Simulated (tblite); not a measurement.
**Geometry relaxation, with input and output: C$_{2}$H$_{4}$ (charge −1)**

System: C$_{2}$H$_{4}$, charge −1, multiplicity 2.
Method: GFN2-xTB geometry optimisation, gas phase (tblite 0.8.0).

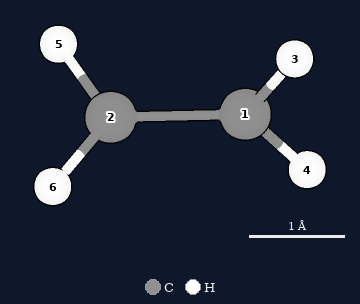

**Figure 1.** The starting structure (ball-and-stick view, seen at a tilt; atoms are numbered from 1 in the order of the input). Bond lengths as drawn: C–C 1.42 Å and C–H 1.08 to 1.13 Å.

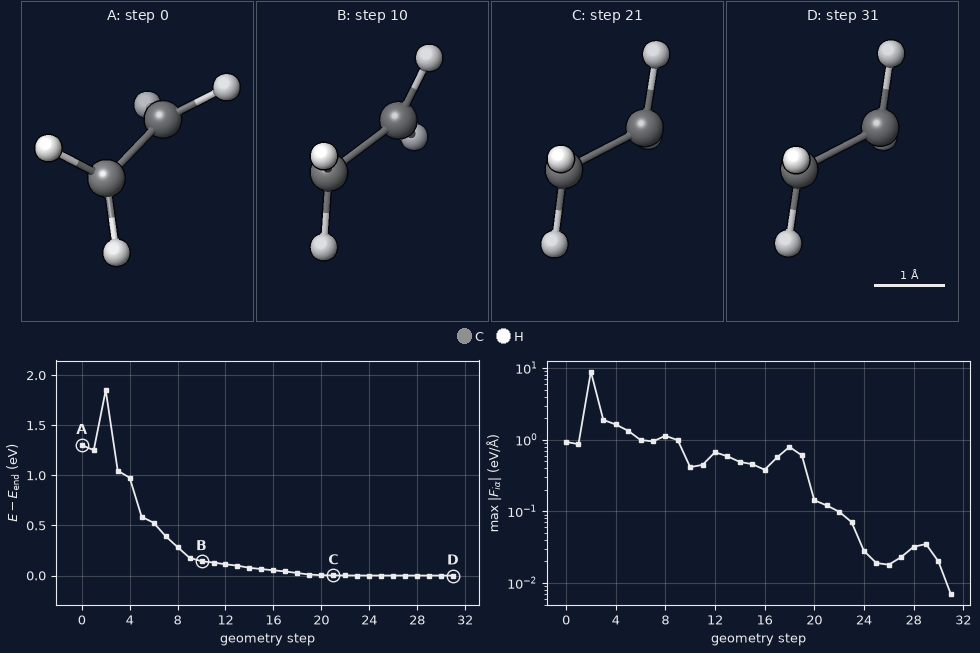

**Figure 2.** Frames of the relaxation (ball-and-stick view, seen at a tilt) above the curves, on which the letters mark them (steps are counted from 0).

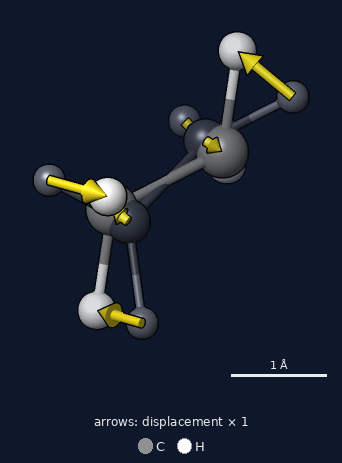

**Figure 3.** Start (faint) and end (solid) with the displacements as yellow arrows, at true length (ball-and-stick view, seen at a tilt). The two geometries are laid on each other by the best rigid fit. The largest move after the best rigid fit is that of H3, 0.76 Å. By element the largest moves are H 0.76 Å, C 0.23 Å. Among the contacts that change: C1–C2 1.421 → 1.456 Å, C2–H5 1.130 → 1.105 Å, C2–H6 1.082 → 1.106 Å, C1–H3 1.101 → 1.106 Å. Among the angles that change: C2–C1–H4 122.6° → 114.4°, C2–C1–H3 121.7° → 114.3°, H5–C2–H6 116.6° → 109.9°. After 31 geometry steps the energy has fallen by 1.303 eV. The largest force component goes from 0.93 to 0.007 eV/Å. (Atoms are counted from 1 in the order of the input.)

These pictures come from the run below.

## Input file
```
{"job": {"kind": "relax", "xc": "GFN2-xTB", "basis": "xTB"}, "charge": -1, "multiplicity": 2}
C     -0.705500    -0.039900    -0.013700
C      0.713000     0.043800    -0.028600
H     -1.314300     0.583100     0.659900
H     -1.269200    -0.698500    -0.696800
H      1.328500    -0.607200     0.659300
H      1.259700     0.726500    -0.666200
```

The first line tells a small driver script what to run in tblite; the rest is the geometry in Å.

Launch command:
```bash
OMP_NUM_THREADS=1 python <driver script> task.json out
```

## Log
```
step      E/eV     max force
  0    -171.20556    0.977
  1    -171.25651    0.990
  2    -170.65720   13.032
  3    -171.46120    2.567
  4    -171.53170    2.125
  5    -171.92221    1.418
  6    -171.98084    1.176
  7    -172.11548    1.141
  8    -172.22443    1.162
  9    -172.33134    1.020
 10    -172.36559    0.474
 11    -172.37886    0.467
 12    -172.39629    0.817
 13    -172.40995    0.790
 14    -172.43160    0.664
 15    -172.44396    0.520
 16    -172.45631    0.491
 17    -172.46771    0.748
 18    -172.48372    0.888
 19    -172.49845    0.654
 20    -172.50547    0.176
 21    -172.50684    0.134
 22    -172.50775    0.101
 23    -172.50819    0.073
 24    -172.50840    0.043
 25    -172.50846    0.022
 26    -172.50849    0.021
 27    -172.50854    0.025
 28    -172.50861    0.036
 29    -172.50869    0.035
 30    -172.50874    0.021
 31    -172.50875    0.008
```

## Trajectory as extended XYZ (Å, eV, eV/Å), 32 frames, from step=0 to step=31
```
6
Properties=species:S:1:pos:R:3:forces:R:3 step=0 energy=-171.20556
C    -0.7055   -0.0399   -0.0137   -0.3460   0.0100  -0.0280
C     0.7130    0.0438   -0.0286    0.3190  -0.6900   0.6140
H    -1.3143    0.5831    0.6599   -0.2540  -0.5620   0.4220
H    -1.2692   -0.6985   -0.6968   -0.2170   0.5790  -0.3940
H     1.3285   -0.6072    0.6593   -0.0100   0.9310   0.0500
H     1.2597    0.7265   -0.6662    0.5080  -0.2670  -0.6640
6
Properties=species:S:1:pos:R:3:forces:R:3 step=1 energy=-171.25651
C    -0.7104   -0.0398   -0.0141    0.0400   0.0080   0.0140
C     0.7175    0.0339   -0.0198   -0.0210  -0.1900   0.1160
H    -1.3179    0.5751    0.6660   -0.2320  -0.7290   0.5940
H    -1.2723   -0.6903   -0.7024   -0.2210   0.7350  -0.5820
H     1.3284   -0.5939    0.6600    0.1300   0.8680   0.4580
H     1.2669    0.7227   -0.6757    0.3060  -0.6910  -0.6000
6
Properties=species:S:1:pos:R:3:forces:R:3 step=2 energy=-170.65720
C    -0.7558   -0.0379   -0.0170    3.0470  -0.0470   0.7240
C     0.7605   -0.0769    0.0748   -8.2570   4.6890  -8.9250
H    -1.3709    0.4416    0.7696    0.1620  -0.6430   0.0750
H    -1.3193   -0.5540   -0.8013    0.1920   0.5280  -0.1930
H     1.3367   -0.3984    0.7014    5.6870  -2.9040   7.1240
H     1.3611    0.6335   -0.8136   -0.8300  -1.6240   1.1950
6
Properties=species:S:1:pos:R:3:forces:R:3 step=3 energy=-171.46120
C    -0.7320   -0.0390   -0.0139    1.3240  -0.0320   0.1870
C     0.7168   -0.0169    0.0069   -1.0710   1.3660  -1.8910
H    -1.3441    0.5113    0.7127   -0.1080  -0.6410   0.5170
H    -1.2947   -0.6252   -0.7469   -0.1340   0.6280  -0.5350
H     1.3503   -0.5066    0.6962    0.5640   0.1090   1.3280
H     1.3159    0.6842   -0.7411   -0.5760  -1.4310   0.3940
6
Properties=species:S:1:pos:R:3:forces:R:3 step=4 energy=-171.53170
C    -0.7264   -0.0393   -0.0126    1.0070  -0.0360   0.1390
C     0.7141   -0.0172   -0.0011   -0.7470   1.1340  -1.6340
H    -1.3486    0.5016    0.7192   -0.0140  -0.6530   0.4670
H    -1.2985   -0.6153   -0.7529   -0.0660   0.6540  -0.4690
H     1.3541   -0.4946    0.7042    0.3920   0.2260   1.1750
H     1.3176    0.6726   -0.7429   -0.5720  -1.3250   0.3220
6
Properties=species:S:1:pos:R:3:forces:R:3 step=5 energy=-171.92221
C    -0.6985   -0.0431   -0.0020   -1.1550  -0.0610  -0.2370
C     0.7007   -0.0491   -0.0694    1.3340  -0.1750   0.4490
H    -1.3959    0.3681    0.8046    0.8690  -0.4770  -0.1780
H    -1.3402   -0.4775   -0.8316    0.5890   0.5950   0.2900
H     1.3960   -0.3272    0.8052   -0.9560   0.5060  -0.2750
H     1.3502    0.5364   -0.7928   -0.6810  -0.3870  -0.0490
6
Properties=species:S:1:pos:R:3:forces:R:3 step=6 energy=-171.98084
C    -0.7074   -0.0442   -0.0032   -0.4930   0.0000  -0.2200
C     0.7088   -0.0523   -0.0767    0.7340  -0.3540   0.7680
H    -1.3911    0.3444    0.8137    0.8160  -0.4020  -0.1430
H    -1.3382   -0.4519   -0.8385    0.4830   0.4790   0.1870
H     1.3937   -0.3016    0.8193   -0.9920   0.4850  -0.4050
H     1.3465    0.5133   -0.8005   -0.5480  -0.2070  -0.1880
6
Properties=species:S:1:pos:R:3:forces:R:3 step=7 energy=-172.11548
C    -0.7265   -0.0458   -0.0102    0.8780   0.1750   0.0470
C     0.7230   -0.0730   -0.0767   -0.1860  -0.4770   0.9470
H    -1.3646    0.2671    0.8409    0.5210  -0.2110   0.0350
H    -1.3269   -0.3687   -0.8605    0.0920   0.1500  -0.2520
H     1.3741   -0.2182    0.8560   -0.9320   0.3680  -0.5460
H     1.3332    0.4464   -0.8356   -0.3730  -0.0050  -0.2310
6
Properties=species:S:1:pos:R:3:forces:R:3 step=8 energy=-172.22443
C    -0.7297   -0.0439   -0.0142    1.1350   0.2280   0.1000
C     0.7306   -0.1039   -0.0669   -0.2780  -0.4020   0.7610
H    -1.3322    0.1769    0.8748    0.3070  -0.1330   0.0530
H    -1.3173   -0.2738   -0.8937   -0.0100   0.0480  -0.2580
H     1.3442   -0.1187    0.8932   -0.8030   0.2530  -0.6790
H     1.3166    0.3712   -0.8793   -0.3510   0.0060   0.0230
6
Properties=species:S:1:pos:R:3:forces:R:3 step=9 energy=-172.33134
C    -0.7195   -0.0371   -0.0191    0.9860   0.2620   0.0170
C     0.7411   -0.1433   -0.0453   -0.4760  -0.3500   0.2440
H    -1.2742    0.0631    0.9110   -0.0160  -0.1300  -0.0210
H    -1.2967   -0.1550   -0.9319   -0.0110   0.0020   0.0320
H     1.2849    0.0028    0.9242   -0.3470   0.1910  -0.5900
H     1.2767    0.2772   -0.9251   -0.1360   0.0250   0.3180
6
Properties=species:S:1:pos:R:3:forces:R:3 step=10 energy=-172.36559
C    -0.7031   -0.0299   -0.0221    0.3060   0.3110   0.0530
C     0.7413   -0.1625   -0.0352   -0.2300  -0.4140  -0.0120
H    -1.2442    0.0140    0.9218   -0.1220  -0.1340  -0.1150
H    -1.2833   -0.1056   -0.9423    0.0090  -0.0420   0.1650
H     1.2504    0.0535    0.9259   -0.0400   0.1960  -0.3680
H     1.2511    0.2383   -0.9341    0.0770   0.0820   0.2770
6
Properties=species:S:1:pos:R:3:forces:R:3 step=11 energy=-172.37886
C    -0.6935   -0.0215   -0.0221   -0.1840   0.3730   0.0340
C     0.7380   -0.1752   -0.0326    0.0940  -0.4460  -0.1020
H    -1.2352   -0.0038    0.9222   -0.1510  -0.1400  -0.1010
H    -1.2777   -0.0912   -0.9418    0.0110  -0.0710   0.1760
H     1.2378    0.0718    0.9196    0.0840   0.1890  -0.1960
H     1.2428    0.2275   -0.9313    0.1460   0.0940   0.1880
6
Properties=species:S:1:pos:R:3:forces:R:3 step=12 energy=-172.39629
C    -0.6835   -0.0013   -0.0213   -0.6690   0.4670   0.0440
C     0.7339   -0.2052   -0.0316    0.4910  -0.2900   0.0390
H    -1.2271   -0.0418    0.9276   -0.1150  -0.1540  -0.2380
H    -1.2717   -0.0621   -0.9443    0.0270  -0.1270   0.2620
H     1.2238    0.1128    0.9140    0.1120   0.0580  -0.2420
H     1.2368    0.2055   -0.9305    0.1530   0.0460   0.1340
6
Properties=species:S:1:pos:R:3:forces:R:3 step=13 energy=-172.40995
C    -0.6718    0.0519   -0.0172   -0.5870   0.5250   0.0580
C     0.7262   -0.2563   -0.0251    0.4800   0.0760  -0.4650
H    -1.2211   -0.0722    0.9105   -0.2750  -0.2000   0.1500
H    -1.2585   -0.0602   -0.9226   -0.2070  -0.2080  -0.1770
H     1.2059    0.1376    0.8713    0.4370   0.0000   0.5670
H     1.2314    0.2070   -0.9031    0.1520  -0.1930  -0.1340
6
Properties=species:S:1:pos:R:3:forces:R:3 step=14 energy=-172.43160
C    -0.6771    0.0546   -0.0153   -0.4900   0.4480  -0.0180
C     0.7284   -0.2556   -0.0326    0.4180   0.2770   0.0740
H    -1.2348   -0.0763    0.9176   -0.0790  -0.1830  -0.1060
H    -1.2678   -0.0594   -0.9298   -0.0530  -0.1810   0.0780
H     1.2205    0.1429    0.8832    0.1550  -0.1890   0.0480
H     1.2430    0.2016   -0.9092    0.0500  -0.1730  -0.0760
6
Properties=species:S:1:pos:R:3:forces:R:3 step=15 energy=-172.44396
C    -0.6880    0.0541   -0.0138   -0.1340   0.4560  -0.2120
C     0.7319   -0.2329   -0.0394    0.1140   0.1070   0.1690
H    -1.2577   -0.0461    0.9128    0.0270  -0.2210  -0.0090
H    -1.2807   -0.0947   -0.9265    0.0530  -0.1320   0.1330
H     1.2468    0.1056    0.8876   -0.0100  -0.1000  -0.0150
H     1.2600    0.2217   -0.9067   -0.0500  -0.1100  -0.0650
6
Properties=species:S:1:pos:R:3:forces:R:3 step=16 energy=-172.45631
C    -0.6905    0.0853   -0.0146    0.1890   0.2960  -0.0780
C     0.7337   -0.2447   -0.0390   -0.2440   0.3810   0.1900
H    -1.2650   -0.0636    0.9110    0.1270  -0.1950  -0.1030
H    -1.2825   -0.0983   -0.9219    0.0490  -0.1280   0.0750
H     1.2515    0.1132    0.8817   -0.0370  -0.1750   0.0030
H     1.2652    0.2158   -0.9033   -0.0850  -0.1780  -0.0870
6
Properties=species:S:1:pos:R:3:forces:R:3 step=17 energy=-172.46771
C    -0.6920    0.1159   -0.0170    0.3810   0.1150   0.0930
C     0.7345   -0.2444   -0.0359   -0.5670   0.4760   0.1070
H    -1.2669   -0.0803    0.9069    0.1830  -0.1370  -0.1520
H    -1.2826   -0.1052   -0.9165    0.0430  -0.1120  -0.0150
H     1.2535    0.1142    0.8786    0.0030  -0.1600   0.0840
H     1.2656    0.2074   -0.9022   -0.0430  -0.1830  -0.1180
6
Properties=species:S:1:pos:R:3:forces:R:3 step=18 energy=-172.48372
C    -0.6937    0.1530   -0.0204    0.4060  -0.0940   0.2490
C     0.7320   -0.2282   -0.0299   -0.7940   0.3910  -0.0760
H    -1.2646   -0.0997    0.8991    0.2070  -0.0380  -0.1460
H    -1.2818   -0.1191   -0.9098    0.0760  -0.0610  -0.0960
H     1.2563    0.1075    0.8803    0.0720  -0.0620   0.1780
H     1.2640    0.1942   -0.9054    0.0340  -0.1360  -0.1090
6
Properties=species:S:1:pos:R:3:forces:R:3 step=19 energy=-172.49845
C    -0.6947    0.1726   -0.0221    0.1960  -0.0980   0.2620
C     0.7245   -0.2033   -0.0245   -0.6040   0.1590  -0.1950
H    -1.2559   -0.1127    0.8925    0.1360   0.0060  -0.0550
H    -1.2785   -0.1290   -0.9070    0.0980  -0.0250  -0.1260
H     1.2567    0.0999    0.8884    0.0920   0.0280   0.1430
H     1.2601    0.1802   -0.9133    0.0810  -0.0710  -0.0290
6
Properties=species:S:1:pos:R:3:forces:R:3 step=20 energy=-172.50547
C    -0.6950    0.1810   -0.0196   -0.1080  -0.0200   0.1050
C     0.7147   -0.1872   -0.0235   -0.1430   0.0120  -0.1020
H    -1.2480   -0.1220    0.8890    0.0450   0.0020   0.0530
H    -1.2744   -0.1319   -0.9080    0.1120   0.0100  -0.0770
H     1.2564    0.0994    0.8950    0.0290   0.0270  -0.0090
H     1.2585    0.1685   -0.9189    0.0640  -0.0310   0.0290
6
Properties=species:S:1:pos:R:3:forces:R:3 step=21 energy=-172.50684
C    -0.6966    0.1819   -0.0176   -0.1210   0.0060   0.0580
C     0.7111   -0.1852   -0.0236   -0.0120   0.0060  -0.0390
H    -1.2436   -0.1281    0.8905   -0.0030  -0.0040   0.0560
H    -1.2710   -0.1273   -0.9108    0.0820   0.0060  -0.0490
H     1.2543    0.1046    0.8966    0.0090   0.0070  -0.0760
H     1.2579    0.1619   -0.9212    0.0460  -0.0220   0.0490
6
Properties=species:S:1:pos:R:3:forces:R:3 step=22 energy=-172.50775
C    -0.6991    0.1846   -0.0148   -0.0860  -0.0080  -0.0250
C     0.7078   -0.1849   -0.0246    0.0570   0.0290   0.0390
H    -1.2422   -0.1327    0.8923   -0.0300  -0.0070   0.0540
H    -1.2676   -0.1250   -0.9132    0.0570   0.0180  -0.0010
H     1.2540    0.1083    0.8951   -0.0120  -0.0170  -0.0990
H     1.2594    0.1575   -0.9209    0.0150  -0.0150   0.0330
6
Properties=species:S:1:pos:R:3:forces:R:3 step=23 energy=-172.50819
C    -0.7015    0.1836   -0.0138   -0.0070   0.0060  -0.0230
C     0.7065   -0.1845   -0.0247    0.0430   0.0300   0.0390
H    -1.2416   -0.1342    0.8947   -0.0450  -0.0140   0.0280
H    -1.2648   -0.1227   -0.9150    0.0160   0.0040   0.0040
H     1.2534    0.1100    0.8932   -0.0040  -0.0160  -0.0710
H     1.2602    0.1556   -0.9206   -0.0030  -0.0120   0.0230
6
Properties=species:S:1:pos:R:3:forces:R:3 step=24 energy=-172.50840
C    -0.7029    0.1856   -0.0133    0.0160  -0.0130  -0.0100
C     0.7057   -0.1833   -0.0247    0.0200   0.0260   0.0280
H    -1.2433   -0.1348    0.8957   -0.0280  -0.0040  -0.0010
H    -1.2635   -0.1239   -0.9153    0.0040   0.0090   0.0070
H     1.2546    0.1091    0.8908    0.0030  -0.0080  -0.0270
H     1.2616    0.1551   -0.9193   -0.0160  -0.0100   0.0020
6
Properties=species:S:1:pos:R:3:forces:R:3 step=25 energy=-172.50846
C    -0.7030    0.1850   -0.0135    0.0180  -0.0050   0.0090
C     0.7060   -0.1822   -0.0244    0.0030   0.0090   0.0100
H    -1.2442   -0.1342    0.8960   -0.0190  -0.0040  -0.0110
H    -1.2632   -0.1243   -0.9152    0.0010   0.0040   0.0000
H     1.2551    0.1081    0.8902    0.0110   0.0020  -0.0040
H     1.2616    0.1553   -0.9191   -0.0120  -0.0060  -0.0050
6
Properties=species:S:1:pos:R:3:forces:R:3 step=26 energy=-172.50849
C    -0.7029    0.1852   -0.0135    0.0050  -0.0060   0.0180
C     0.7062   -0.1816   -0.0241   -0.0020   0.0010   0.0020
H    -1.2449   -0.1347    0.8960   -0.0110  -0.0010  -0.0180
H    -1.2631   -0.1242   -0.9152    0.0040   0.0050   0.0000
H     1.2555    0.1081    0.8901    0.0140   0.0070   0.0030
H     1.2614    0.1549   -0.9193   -0.0100  -0.0050  -0.0050
6
Properties=species:S:1:pos:R:3:forces:R:3 step=27 energy=-172.50854
C    -0.7025    0.1851   -0.0129   -0.0140  -0.0050   0.0200
C     0.7065   -0.1808   -0.0235   -0.0060  -0.0120  -0.0050
H    -1.2462   -0.1358    0.8957   -0.0010   0.0020  -0.0230
H    -1.2627   -0.1232   -0.9155    0.0090   0.0050   0.0030
H     1.2564    0.1088    0.8898    0.0180   0.0110   0.0090
H     1.2607    0.1536   -0.9197   -0.0060  -0.0010  -0.0050
6
Properties=species:S:1:pos:R:3:forces:R:3 step=28 energy=-172.50861
C    -0.7022    0.1849   -0.0117   -0.0320  -0.0040   0.0160
C     0.7068   -0.1803   -0.0223   -0.0080  -0.0200  -0.0090
H    -1.2480   -0.1384    0.8951    0.0090   0.0050  -0.0260
H    -1.2616   -0.1207   -0.9159    0.0140   0.0050   0.0080
H     1.2577    0.1112    0.8895    0.0200   0.0120   0.0120
H     1.2594    0.1510   -0.9207   -0.0030   0.0020  -0.0010
6
Properties=species:S:1:pos:R:3:forces:R:3 step=29 energy=-172.50869
C    -0.7020    0.1846   -0.0100   -0.0350  -0.0020   0.0030
C     0.7070   -0.1805   -0.0211   -0.0070  -0.0200  -0.0060
H    -1.2501   -0.1417    0.8942    0.0130   0.0040  -0.0190
H    -1.2600   -0.1171   -0.9165    0.0140   0.0040   0.0110
H     1.2595    0.1148    0.8889    0.0180   0.0090   0.0090
H     1.2577    0.1477   -0.9217   -0.0030   0.0040   0.0020
6
Properties=species:S:1:pos:R:3:forces:R:3 step=30 energy=-172.50874
C    -0.7021    0.1844   -0.0088   -0.0200   0.0000  -0.0060
C     0.7069   -0.1813   -0.0202   -0.0040  -0.0100  -0.0010
H    -1.2512   -0.1439    0.8935    0.0090   0.0020  -0.0070
H    -1.2587   -0.1145   -0.9167    0.0080   0.0020   0.0060
H     1.2607    0.1175    0.8884    0.0120   0.0030   0.0040
H     1.2566    0.1456   -0.9222   -0.0040   0.0030   0.0040
6
Properties=species:S:1:pos:R:3:forces:R:3 step=31 energy=-172.50875
C    -0.7024    0.1843   -0.0086   -0.0040   0.0010  -0.0070
C     0.7068   -0.1818   -0.0200   -0.0020  -0.0020   0.0030
H    -1.2514   -0.1442    0.8931    0.0030   0.0000   0.0010
H    -1.2583   -0.1141   -0.9166    0.0020   0.0000  -0.0010
H     1.2612    0.1181    0.8882    0.0060   0.0000   0.0010
H     1.2562    0.1454   -0.9221   -0.0050   0.0020   0.0030
```

## Key numbers

```json
{"quantity": "outcome", "value": "converged"}
{"quantity": "total energy", "value": "−172.5088 eV"}
{"quantity": "hardware", "value": "1 CPU thread, shared host"}
{"quantity": "peak memory", "value": "0.39 GiB"}
```

Run time: the GFN2-xTB geometry optimisation behind this (6 atoms in its input) needed 0.07 s of wall time on one thread of AMD EPYC 7B13. The machine was shared with other jobs, which can slow a run.
